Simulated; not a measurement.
# Alloy of InP and GaP (4 of 32 In sites exchanged), 64 atoms, part 2 of 2

PAW. The steps go on from the part before.

### Step 3. Single point with r²SCAN

Input file in.yaml:

```yaml
crystal:
  lattice:
    - [11.644798, 0.000000, 0.000000]
    - [0.000000, 11.644798, 0.000000]
    - [0.000000, 0.000000, 11.644798]
  atoms:
    - { symbol: In, position: [0.000055, 0.002273, 0.997092] }
    - { symbol: In, position: [0.000223, 0.002667, 0.502357] }
    - { symbol: In, position: [0.997612, 0.497463, 0.995035] }
    - { symbol: In, position: [0.499878, 0.999740, 0.499970] }
    - { symbol: In, position: [0.502505, 0.499950, 0.997167] }
    - { symbol: In, position: [0.502873, 0.500182, 0.502370] }
    - { symbol: In, position: [0.250181, 0.247991, 0.997805] }
    - { symbol: In, position: [0.245455, 0.252666, 0.502851] }
    - { symbol: In, position: [0.252255, 0.751995, 0.999911] }
    - { symbol: In, position: [0.247885, 0.747709, 0.500217] }
    - { symbol: In, position: [0.750234, 0.250062, 0.995168] }
    - { symbol: In, position: [0.754689, 0.254557, 0.504388] }
    - { symbol: In, position: [0.748195, 0.749953, 0.997811] }
    - { symbol: In, position: [0.752776, 0.745310, 0.502817] }
    - { symbol: In, position: [0.252362, 0.000427, 0.247774] }
    - { symbol: In, position: [0.249922, 0.002479, 0.752167] }
    - { symbol: In, position: [0.247732, 0.500151, 0.252237] }
    - { symbol: In, position: [0.245276, 0.497291, 0.747640] }
    - { symbol: In, position: [0.747769, 0.999690, 0.247127] }
    - { symbol: In, position: [0.750073, 0.002809, 0.752492] }
    - { symbol: In, position: [0.752420, 0.499813, 0.252755] }
    - { symbol: In, position: [0.999967, 0.252336, 0.252708] }
    - { symbol: In, position: [0.000306, 0.747559, 0.252260] }
    - { symbol: In, position: [0.997401, 0.745154, 0.747634] }
    - { symbol: In, position: [0.499805, 0.247653, 0.247124] }
    - { symbol: In, position: [0.502888, 0.250049, 0.752520] }
    - { symbol: In, position: [0.500491, 0.752337, 0.247802] }
    - { symbol: In, position: [0.502625, 0.749793, 0.752261] }
    - { symbol: Ga, position: [0.997766, 0.497639, 0.504394] }
    - { symbol: Ga, position: [0.500252, 0.000045, 0.999119] }
    - { symbol: Ga, position: [0.754517, 0.497881, 0.747747] }
    - { symbol: Ga, position: [0.998051, 0.254322, 0.747761] }
    - { symbol: P, position: [0.124155, 0.126115, 0.125838] }
    - { symbol: P, position: [0.117963, 0.132784, 0.633382] }
    - { symbol: P, position: [0.124136, 0.624004, 0.121876] }
    - { symbol: P, position: [0.117401, 0.617267, 0.617619] }
    - { symbol: P, position: [0.619127, 0.119018, 0.114787] }
    - { symbol: P, position: [0.626046, 0.125982, 0.624143] }
    - { symbol: P, position: [0.626198, 0.624108, 0.125889] }
    - { symbol: P, position: [0.632990, 0.617823, 0.633430] }
    - { symbol: P, position: [0.373791, 0.375562, 0.123364] }
    - { symbol: P, position: [0.375861, 0.373867, 0.626257] }
    - { symbol: P, position: [0.382167, 0.882104, 0.117800] }
    - { symbol: P, position: [0.373857, 0.873652, 0.625563] }
    - { symbol: P, position: [0.873827, 0.373745, 0.124368] }
    - { symbol: P, position: [0.881977, 0.381786, 0.631794] }
    - { symbol: P, position: [0.875704, 0.873668, 0.123419] }
    - { symbol: P, position: [0.873954, 0.875712, 0.626274] }
    - { symbol: P, position: [0.372552, 0.126658, 0.376528] }
    - { symbol: P, position: [0.383025, 0.119362, 0.881235] }
    - { symbol: P, position: [0.376688, 0.625431, 0.374941] }
    - { symbol: P, position: [0.372523, 0.622962, 0.872802] }
    - { symbol: P, position: [0.873049, 0.125239, 0.374773] }
    - { symbol: P, position: [0.882270, 0.133329, 0.866657] }
    - { symbol: P, position: [0.882393, 0.616686, 0.383266] }
    - { symbol: P, position: [0.866490, 0.618408, 0.867885] }
    - { symbol: P, position: [0.116830, 0.382275, 0.383303] }
    - { symbol: P, position: [0.118555, 0.366305, 0.867879] }
    - { symbol: P, position: [0.125630, 0.876522, 0.374981] }
    - { symbol: P, position: [0.123206, 0.872368, 0.872850] }
    - { symbol: P, position: [0.625351, 0.372868, 0.374786] }
    - { symbol: P, position: [0.633505, 0.382153, 0.866664] }
    - { symbol: P, position: [0.626817, 0.872405, 0.376519] }
    - { symbol: P, position: [0.619585, 0.882839, 0.881264] }
  symmetry: { detect: false }
kpoints:
  mp_grid: { grid: [1, 1, 1], shift: [0.25, 0.25, 0.25] }
hamiltonian:
  xc: r2scan
scf:
  occupations: { method: fermi_dirac, width: 0.01 }
output:
  forces: true
  eigenvalues: true
  populations: true
  eigenstates: { kpoints: [[0.25, 0.25, 0.25]], e_range: [-6.0, 6.0], localisation: true }
```

The run is started by

```console
dft run in.yaml --threads 4 --pin off --max-ram 42750MiB --runs-dir r --events-out ev --progress --plain --backend cuda --devices 0, --max-vram 37GiB
```

The program printed:

```text
Pseudopotentials: kind: paw
Functional definition: r2SCAN
  parameter k0 = 0.174
  parameter k1 = 0.065
  parameter a1 = 4.9479
  exchange = r2scan_x(k0 = k0, k1 = k1, a1 = a1)
  correlation = r2scan_c
Crystal: 64 atoms, lattice volume = 1579.050 Å³
Basis set: ecut = 500 eV, 40099 PW (Γ), exchange–correlation on 360×360×360 points (64 copies of the dense FFT grid, shifted against one another)
Bands: 352, of which v1, the nominal top of the filled ones, is band 288 counted from 1 (287 counted from 0)
Symmetry: 1 space group operations
k-points: 1
Non-local potential: In, projectors of the file, l = 0: 2, l = 1: 2, l = 2: 2, l = 3: 2
Non-local potential: Ga, projectors of the file, l = 0: 2, l = 1: 2, l = 2: 3, l = 3: 1
Non-local potential: P, projectors of the file, l = 0: 2, l = 1: 2, l = 2: 2
PAW form: soft (Blöchl's): semilocal exchange-correlation on the pseudo side does not see the compensation charge
PAW frozen core: In, regenerated for the run's functional (the file was generated under x = pbe(κ = 0.804, μ = 0.2195149727645171), c = pbe(β = 0.06672455060314922))
PAW frozen core: Ga, regenerated for the run's functional (the file was generated under x = pbe(κ = 0.804, μ = 0.2195149727645171), c = pbe(β = 0.06672455060314922))
PAW frozen core: P, regenerated for the run's functional (the file was generated under x = pbe(κ = 0.804, μ = 0.2195149727645171), c = pbe(β = 0.06672455060314922))
PAW one-centre angular grid: In, 590 points (default); XC on 289 of its mesh's 2783 points in the sphere
PAW one-centre angular grid: Ga, 590 points (default); XC on 160 Gauss nodes
PAW one-centre angular grid: P, 302 points (default); XC on 160 Gauss nodes
Initial density: superposition of atomic densities (neutral atoms: chi_scale 0, normalization atom), corrected by the library's trained network
Initial wavefunctions: pseudopotential atomic-orbital guess
Functional: x = r2scan, c = r2scan; τ floored in thin density (d = 2e-4 eV/Å³)
SCF iter   1: F=—  HF=-196609.702611 eV  |F-HF|=—  |Δ(HF+E_count)|=         —  Δρ=7.00e-3  dr2=5.73e-1  dr2_τ=3.39e-1  ethr=1.77e-3  ⟨swp⟩=8.0  Hψ=1639  notcnv=0
preconditioner: auto → Resta (q_TF=auto, 2.306 Å⁻¹)  ε∞=3.5  [insulator: Δε(μ)=2.006 eV  Ē_g=14.107 eV  σ=0.010 eV  W_gap=1.00  n_scr=340 (ndim 8)  ℏωp=22.4 eV  f_vac=0.019  D(μ)=0.00/eV (n_scr^D=0)  ε∞_Penn≈3.5]
SCF iter   2: F=—  HF=-196609.958691 eV  |F-HF|=—  |Δ(HF+E_count)|=   2.56e-1  Δρ=2.67e-3  dr2=7.26e-2  dr2_τ=2.85e-3  ethr=9.95e-5  ⟨swp⟩=3.0  Hψ=703  notcnv=0  defer=59
SCF iter   3: F=—  HF=-196609.963697 eV  |F-HF|=—  |Δ(HF+E_count)|=   5.01e-3  Δρ=1.25e-3  dr2=1.65e-2  dr2_τ=4.13e-4  ethr=1.26e-5  ⟨swp⟩=3.0  Hψ=588  notcnv=0  defer=59
SCF iter   4: F=—  HF=-196609.966482 eV  |F-HF|=—  |Δ(HF+E_count)|=   2.78e-3  Δρ=3.92e-4  dr2=2.56e-3  dr2_τ=6.75e-5  ethr=2.87e-6  ⟨swp⟩=2.0  Hψ=586  notcnv=0  defer=59
SCF iter   5: F=—  HF=-196609.968530 eV  |F-HF|=—  |Δ(HF+E_count)|=   2.05e-3  Δρ=7.68e-5  dr2=1.40e-4  dr2_τ=5.05e-6  ethr=4.45e-7  ⟨swp⟩=2.0  Hψ=585  notcnv=0  defer=59
SCF iter   6: F=—  HF=-196609.963713 eV  |F-HF|=—  |Δ(HF+E_count)|=   4.82e-3  Δρ=2.53e-5  dr2=4.74e-5  dr2_τ=5.99e-7  ethr=2.43e-8  ⟨swp⟩=3.0  Hψ=566  notcnv=0  defer=59
SCF iter   7: F=—  HF=-196609.965505 eV  |F-HF|=—  |Δ(HF+E_count)|=   1.79e-3  Δρ=7.50e-6  dr2=1.43e-6  dr2_τ=8.86e-8  ethr=8.23e-9  ⟨swp⟩=3.0  Hψ=668  notcnv=0  defer=59
SCF iter   8: F=—  HF=-196609.965505 eV  |F-HF|=—  |Δ(HF+E_count)|=   3.57e-7  Δρ=2.55e-6  dr2=1.98e-7  dr2_τ=6.79e-9  ethr=2.48e-10  ⟨swp⟩=2.0  Hψ=581  notcnv=0  defer=59
SCF iter   9: F=-196609.965505 eV  HF=-196609.965505 eV  |F-HF|=2.91e-8  |Δ(HF+E_count)|=   3.58e-8  Δρ=9.51e-7  dr2=2.36e-8  dr2_τ=7.48e-10  ethr=1.74e-11  ⟨swp⟩=12.0  Hψ=1885  notcnv=0
SCF 1 converged in 9 iterations: F = -196609.965505 eV  dr2 = 2.36e-8
NSCF: frozen V_eff on 1 k-points
SCF converged after 9 iterations
Free energy (F): -196609.965505 eV
Harris-Foulkes:  -196609.965505 eV  (|F-HF|=2.91e-8)
Internal energy: -196609.965505 eV  (E = F + TS)
E sigma→0 (E₀):  -196609.965505 eV
Fermi energy:    7.622109 eV
--- Per-component energies (eV) ---
  E_band       = -2026.540935
  E_kinetic    = 9510.331161
  E_local      = -48288.620874  (includes V_loc(G=0)·N_el)
  E_nonlocal   = 13086.949167
  E_hartree    = 19705.419974
  E_xc         = -7735.319636
  E_vxc        = -5292.993494  (∫ρ·V_xc dr)
  E_paw        = -143639.974336  (= ΣΔE_a)
  E_vpaw       = -10763.233554  (= ΣTr[D̂ρ^β])
  E_aug_tail   = 0.000047  (compensation charges beyond the density's cutoff)
  E_vtau       = 310.184158  (kinetic-family band-sum trace: ∫τ·v_τ [+ j·A + Jᵃ·Aᵃ] dr)
  E_ewald      = -39270.267062
  E_core_change = 21.516055  (= ΣΔE_core)
  E_smearing   = -0.000000  (= −TS)
  E_closure    = -0.000000  (closes the sum)
  Σ components = -196609.965505   (vs F -196609.965505, Δ=0.00e0)
--- Forces (eV/Å), atoms counted from 1 ---
  atom   1  In     0.00312267     0.00118551     0.00623496
  atom   2  In    -0.00085823     0.00210543     0.00329605
  atom   3  In     0.00148966    -0.00073530     0.00215610
  atom   4  In     0.00567414     0.00414637     0.00369815
  atom   5  In    -0.00228098     0.00030022     0.00132552
  atom   6  In     0.00115612    -0.00735604     0.00427670
  atom   7  In    -0.00655442     0.00106707    -0.00521626
  atom   8  In     0.01260490    -0.00172663     0.00008322
  atom   9  In    -0.00532412    -0.00025569    -0.00402379
  atom  10  In     0.00306678     0.00097856     0.00776906
  atom  11  In    -0.00031111     0.00207631     0.01084925
  atom  12  In    -0.00226087    -0.00473392    -0.00444865
  atom  13  In     0.00194188    -0.00100611    -0.00076728
  atom  14  In     0.00153328     0.01153241     0.00248782
  atom  15  In    -0.00370032     0.00243977     0.00776889
  atom  16  In     0.00861684    -0.00306171     0.00935041
  atom  17  In     0.00112095     0.00088100    -0.00059127
  atom  18  In    -0.00228429    -0.00218344     0.00160164
  atom  19  In     0.00010315     0.00926405     0.00142383
  atom  20  In     0.00769526     0.00463279    -0.00526177
  atom  21  In    -0.00163885    -0.00301252    -0.00158937
  atom  22  In    -0.00551891     0.00110204     0.00229470
  atom  23  In     0.00245945     0.00667109    -0.00050709
  atom  24  In     0.00495912     0.00145026     0.00483079
  atom  25  In     0.00637968    -0.00161481     0.00125922
  atom  26  In     0.00640031     0.00253819    -0.00366330
  atom  27  In     0.00129129    -0.00547702     0.00573140
  atom  28  In    -0.00016879     0.00534412     0.00480055
  atom  29  Ga     0.01559810     0.01555067    -0.00295249
  atom  30  Ga     0.00038013     0.00328272     0.00022151
  atom  31  Ga    -0.00520479     0.01422010     0.01836884
  atom  32  Ga     0.01477617    -0.00651588     0.01692382
  atom  33  P      0.00367963    -0.00438345    -0.00406468
  atom  34  P     -0.03612873     0.02651613     0.01322651
  atom  35  P      0.00225268    -0.00080460    -0.00340576
  atom  36  P     -0.01929659    -0.01741865    -0.02322230
  atom  37  P     -0.01442926    -0.01677736    -0.01458803
  atom  38  P     -0.00274042    -0.00290724    -0.00087528
  atom  39  P      0.00045917     0.00120533    -0.00062907
  atom  40  P      0.02310560    -0.03261508     0.01353813
  atom  41  P     -0.00191212     0.00180837     0.00107631
  atom  42  P     -0.00417984    -0.00303807    -0.00246784
  atom  43  P      0.02635989     0.02310975    -0.03363601
  atom  44  P     -0.00797450    -0.00546661    -0.00244039
  atom  45  P     -0.00356216    -0.00580522    -0.00151983
  atom  46  P      0.00332001     0.00583707     0.00671101
  atom  47  P      0.00100931    -0.00630563    -0.00233528
  atom  48  P     -0.00689836    -0.00266462    -0.00153926
  atom  49  P     -0.00608008     0.00214447    -0.00015582
  atom  50  P      0.01336639    -0.03204995     0.01886644
  atom  51  P     -0.00273921     0.00502791    -0.00752984
  atom  52  P      0.00257774     0.00411572     0.00418832
  atom  53  P     -0.00075365     0.00270991    -0.00277261
  atom  54  P      0.01792952     0.02208285    -0.03303743
  atom  55  P      0.02050408    -0.03244946     0.02768872
  atom  56  P     -0.01593777    -0.01745945    -0.02124987
  atom  57  P     -0.03132046     0.01986706     0.02272282
  atom  58  P     -0.01429166    -0.01476917    -0.01860549
  atom  59  P     -0.00152161    -0.00191921    -0.00985921
  atom  60  P      0.00058759    -0.00299423    -0.00233301
  atom  61  P      0.00264792     0.00355791    -0.00140415
  atom  62  P      0.02267716     0.01686672    -0.03066984
  atom  63  P     -0.00036839    -0.00183941     0.00193801
  atom  64  P     -0.03459861     0.01373597     0.02065377
  max |Σ_I F_I| component: 7.48e-6 eV/Å
--- Band table (eV) ---
  k-point 0: bands = ["-8.3010", "-8.2844", "-8.2835", "-8.2789", "-8.2713", "-8.2705", "-8.2674", "-8.2566", "-8.2507", "-8.2499", "-8.2275", "-8.2267", "-8.1637", "-8.1626", "-8.1600", "-8.1562", "-8.1523", "-8.1508", "-8.1342", "-8.1332", "-8.1145", "-8.1110", "-8.1087", "-8.0995", "-8.0962", "-8.0930", "-8.0890", "-8.0876", "-8.0820", "-8.0808", "-8.0773", "-8.0744", "-8.0707", "-8.0691", "-8.0664", "-8.0502", "-8.0491", "-8.0459", "-8.0270", "-8.0232", "-8.0122", "-8.0097", "-8.0055", "-8.0015", "-7.9885", "-7.9861", "-7.9831", "-7.9758", "-7.9672", "-7.9665", "-7.9379", "-7.9162", "-7.9155", "-7.9058", "-7.9042", "-7.9031", "-7.9024", "-7.8974", "-7.8964", "-7.8948", "-7.8943", "-7.8911", "-7.8902", "-7.8887", "-7.8880", "-7.8870", "-7.8839", "-7.8832", "-7.8824", "-7.8819", "-7.8795", "-7.8780", "-7.8758", "-7.8753", "-7.8743", "-7.8740", "-7.8708", "-7.8704", "-7.8696", "-7.8686", "-7.8643", "-7.8636", "-7.8635", "-7.8611", "-7.8586", "-7.8579", "-7.8544", "-7.8543", "-7.8522", "-7.8514", "-7.8508", "-7.8472", "-7.8470", "-7.8460", "-7.8450", "-7.8411", "-7.8401", "-7.8389", "-7.8376", "-7.8342", "-7.8320", "-7.8280", "-7.8269", "-7.8230", "-7.8179", "-7.8139", "-7.8135", "-7.8048", "-7.8026", "-7.8003", "-7.7971", "-7.7963", "-7.7920", "-7.7914", "-7.7895", "-7.7874", "-7.7860", "-7.7820", "-7.7805", "-7.7778", "-7.7768", "-7.7757", "-7.7747", "-7.7733", "-7.7727", "-7.7721", "-7.7699", "-7.7689", "-7.7666", "-7.7655", "-7.7648", "-7.7629", "-7.7627", "-7.7606", "-7.7587", "-7.7585", "-7.7574", "-7.7566", "-7.7541", "-7.7534", "-7.7516", "-7.7508", "-7.7485", "-7.7475", "-7.7465", "-7.7456", "-7.7454", "-7.7438", "-7.7414", "-7.7405", "-7.7401", "-7.7375", "-7.7361", "-7.7347", "-7.7327", "-7.7322", "-7.7304", "-7.7294", "-7.7268", "-7.7183", "-5.1550", "-4.7474", "-4.6384", "-4.6263", "-4.2901", "-4.2138", "-4.1963", "-3.9119", "-3.8157", "-3.7887", "-3.7857", "-3.6101", "-3.5531", "-3.5473", "-3.4803", "-3.4649", "-3.4561", "-3.4175", "-3.4031", "-3.3948", "-3.1406", "-3.0824", "-3.0745", "-2.9480", "-2.9472", "-2.9369", "-2.8945", "-2.8835", "-2.8770", "-2.8363", "-2.8122", "-2.8036", "0.5287", "0.5886", "0.7332", "0.8460", "1.0389", "1.0482", "1.0748", "1.1570", "1.1650", "1.1679", "1.1719", "1.1723", "1.1806", "1.2126", "1.2152", "1.5347", "1.5493", "1.5830", "1.6223", "1.6374", "1.6906", "1.6979", "2.1628", "2.2674", "2.2866", "2.5618", "2.5907", "2.5931", "3.4129", "3.4164", "3.4889", "3.4942", "3.5196", "3.5236", "3.5335", "3.5527", "3.5787", "3.7236", "3.7572", "3.7606", "3.9338", "3.9351", "3.9724", "4.0496", "4.0546", "4.1326", "4.1431", "4.1694", "4.1929", "4.3287", "4.3371", "4.3720", "4.4272", "4.4305", "4.4531", "4.5061", "4.5070", "4.5285", "4.6425", "4.6748", "4.6784", "4.8761", "4.8940", "4.9039", "4.9225", "4.9493", "4.9720", "4.9834", "5.0153", "5.0377", "5.1303", "5.1592", "5.1783", "5.2137", "5.2492", "5.2691", "5.3003", "5.3125", "5.3242", "5.3309", "5.4810", "5.4900", "5.5246", "5.7256", "5.7304", "5.7843", "5.8361", "5.8473", "5.8546", "5.9263", "5.9286", "6.1203", "6.1291", "6.1924", "6.5856", "6.5866", "8.6512", "8.8614", "9.0545", "9.0586", "9.0671", "9.3472", "9.3573", "9.4178", "9.5489", "9.5617", "9.5712", "9.6334", "9.6583", "9.6918", "9.7387", "9.7803", "9.7907", "9.8544", "9.8629", "9.8854", "9.9573", "9.9738", "9.9872", "10.1147", "10.1429", "10.1859", "10.2213", "10.2538", "10.2752", "10.2980", "10.3593", "10.3618", "10.3804", "10.3855", "10.4136", "10.4456", "10.4501", "10.4794", "10.6905", "10.7387", "10.7420", "11.2280", "11.2572", "11.2855", "11.2867", "11.3370", "11.3440", "11.3740", "11.4214", "11.4382", "11.4641", "11.4717", "11.4864", "11.5135", "11.5259", "11.5532", "11.6278", "11.6390", "11.7203", "11.8986", "11.9229", "11.9271", "11.9714", "11.9838"]
--- Löwdin populations: 64 sites ---
  site symbol       q [e]
     0     In     12.6550
     1     In     12.6556
     2     In     12.6553
     3     In     12.6559
     4     In     12.6550
     5     In     12.6556
     6     In     12.6611
     7     In     12.6594
     8     In     12.6620
     9     In     12.6618
    10     In     12.6601
    11     In     12.6563
    12     In     12.6611
    13     In     12.6594
    14     In     12.6600
    15     In     12.6548
    16     In     12.6551
    17     In     12.6605
    18     In     12.6557
    19     In     12.6605
    20     In     12.6616
    21     In     12.6616
    22     In     12.6551
    23     In     12.6605
    24     In     12.6557
    25     In     12.6605
    26     In     12.6600
    27     In     12.6548
    28     Ga     12.9077
    29     Ga     12.9112
    30     Ga     12.9075
    31     Ga     12.9074
    32      P      5.2969
    33      P      5.2279
    34      P      5.2945
    35      P      5.2283
    36      P      5.2280
    37      P      5.2979
    38      P      5.2969
    39      P      5.2279
    40      P      5.2961
    41      P      5.2987
    42      P      5.2294
    43      P      5.2966
    44      P      5.2980
    45      P      5.1008
    46      P      5.2962
    47      P      5.2987
    48      P      5.2979
    49      P      5.2279
    50      P      5.2967
    51      P      5.2966
    52      P      5.2969
    53      P      5.2299
    54      P      5.2295
    55      P      5.2276
    56      P      5.2295
    57      P      5.2277
    58      P      5.2967
    59      P      5.2967
    60      P      5.2969
    61      P      5.2299
    62      P      5.2978
    63      P      5.2279
  spilling = 0.002635 (of n_electrons = 576.000000)
```

Run time: 8.2 s. Hardware: 1 × NVIDIA H100 80GB HBM3 with 4 threads of AMD EPYC 7R13, shared host; peak host memory 3.9 GiB.

Top filled level 6.587 eV, lowest empty level 8.651 eV: 2.06 eV apart at the single k point (¼, ¼, ¼).

The states next to the gap (eigenstates.tsv), from the top filled level:

```csv
level (eV),spin,filling,atoms sharing it,main element,its share,largest atom
-0.39,both,2.00,42.7,P,0.76,–
0.00,both,2.00,45.8,P,0.79,–
0.00,both,2.00,45.6,P,0.79,–
2.06,both,0.00,44.2,P,0.48,–
2.27,both,0.00,44.5,P,0.50,–
2.47,both,0.00,51.9,P,0.45,–
2.47,both,0.00,53.5,P,0.45,–
2.48,both,0.00,54.7,In,0.48,–
```

The largest force by r²SCAN is only 0.05 eV/Å (on P43), so the positions lie close to this level's own in this cell.

### Step 4. Outcome

The summary covers parts 1 to 2. Changes of volume or cell count from the first structure of part 1.

| level | time | top filled to lowest empty (eV) |
| --- | --- | --- |
| PBEsol, relaxation | 11 s (GPU) | 1.61 |
| r²SCAN | 8.2 s (GPU) | 2.06 |

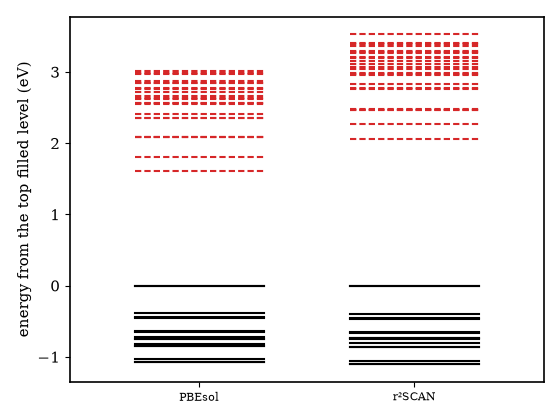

Levels near the gap by PBEsol, r²SCAN: filled black, empty red and dashed.

```
     quantity                                                                         value
   relaxation                                              5 recorded steps, 1.63 eV gained
largest shift                                                                  0.19 Å (P54)
 relaxed cell  a = 11.645 Å, b = 11.645 Å, c = 11.645 Å, α = 90.00°, β = 90.00°, γ = 90.00°
   mean bonds                                                      Ga–P 2.390, In–P 2.541 Å
```

**Reading.** The relaxation lowers the energy by 1.63 eV; the largest shift is 0.19 Å (P54), while the volume changes by -0.1 %. The mean lengths of the listed bonds run from Ga–P 2.39 Å to In–P 2.54 Å. With one k point the spacing samples only the states that fold onto it, so it can exceed the gap over the zone.
